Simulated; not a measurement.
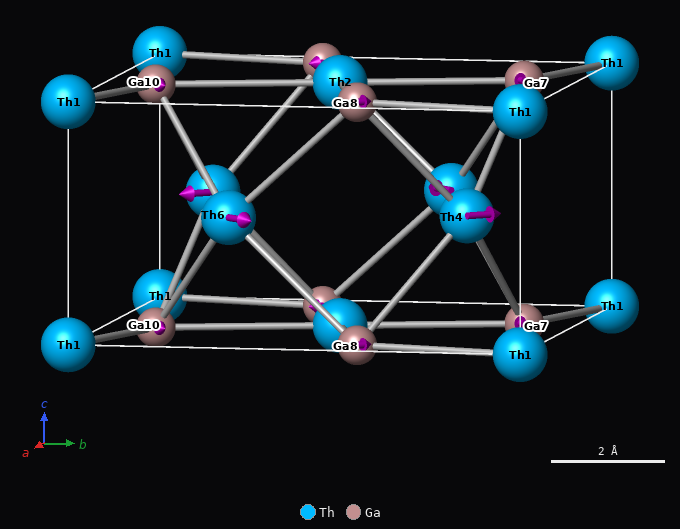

A relaxation of crystalline Th3Ga2 (built on the U3Si2 type) (coarse preliminary run). The starting structure is drawn; purple arrows show the displacements (the part carried along by the change of the cell is left out), magnified 10 times.

Style: ball-and-stick. Shown: the cell of the calculation, slightly off an axis.

Method: DFT PBEsol, scalar-relativistic, plane waves, PAW.

Input file:
```yaml
crystal:
  lattice:
    - [8.2313520015, 0.0, 0.0]
    - [0.0, 8.2313520015, 0.0]
    - [0.0, 0.0, 4.3645329161]
  atoms:
    - { symbol: Th, position: [0.0, 0.0, 0.0] }
    - { symbol: Th, position: [0.5, 0.5, 0.0] }
    - { symbol: Th, position: [0.1821, 0.6821, 0.5] }
    - { symbol: Th, position: [0.6821, 0.8179, 0.5] }
    - { symbol: Th, position: [0.3179, 0.1821, 0.5] }
    - { symbol: Th, position: [0.8179, 0.3179, 0.5] }
    - { symbol: Ga, position: [0.3841, 0.8841, 0.0] }
    - { symbol: Ga, position: [0.8841, 0.6159, 0.0] }
    - { symbol: Ga, position: [0.1159, 0.3841, 0.0] }
    - { symbol: Ga, position: [0.6159, 0.1159, 0.0] }
basis:
  ecutwfc: 420
  ecutrho_ratio: 4
kpoints:
  mp_grid: { grid: [4, 4, 4] }
hamiltonian:
  xc: pbesol
scf:
  occupations: { method: gaussian, width: 0.05 }
output:
  forces: true
  stress: true
  eigenvalues: true
relax:
  f_tol: 0.04
  max_steps: 40
  cell: { stress_tol: 0.4, fix: [volume] }
```

Command:
```bash
dft run input.yaml --threads 8 --pin off --max-ram 12288MiB --backend cpu --events-out ev --progress --plain --runs-dir out
```

Atoms of which element are displaced furthest, and by how much?

Thorium: up to 0.074 Å, against 0.031 Å for gallium.

What did the optimiser do to the structure, and how much energy did it gain?

The energy falls by 3.8 meV per atom in 2 accepted moves (3 points after the start). Largest force component: 0.18 eV/Å at the start, 0.037 eV/Å at the end. The pressure goes from −8.26 to −8.29 GPa. The SCF was repeated once at an unchanged geometry on a basis and grid sized afresh for the cell, which shifted the energy by less than 0.05 meV per atom at most. The largest moves relative to the cell, 0.074 Å, are those of Th3, Th4, Th5 and Th6. Th4 goes along [−1 1 0]. By element the largest moves are Th 0.074 Å, Ga 0.031 Å. The drawn cell changes at constant volume: a = b 8.231 → 8.211 Å (−0.2 %), c 4.365 → 4.386 Å (+0.5 %). Near-neighbour distances that change, for instance: Ga7–Ga10 2.698 → 2.753 Å, Th3–Ga7 3.208 → 3.243 Å, Th3–Ga8 3.328 → 3.297 Å, Th1–Ga10 3.302 → 3.280 Å. Bond angles that change, for instance: Ga7–Th5–Ga10 100.9° → 103.5°. The space group stays P4/mbm (No. 127). The run took 18 s on 8 threads of Intel(R) Xeon(R) 6975P-C (Granite Rapids) (shared host), peak memory 1.6 GiB.
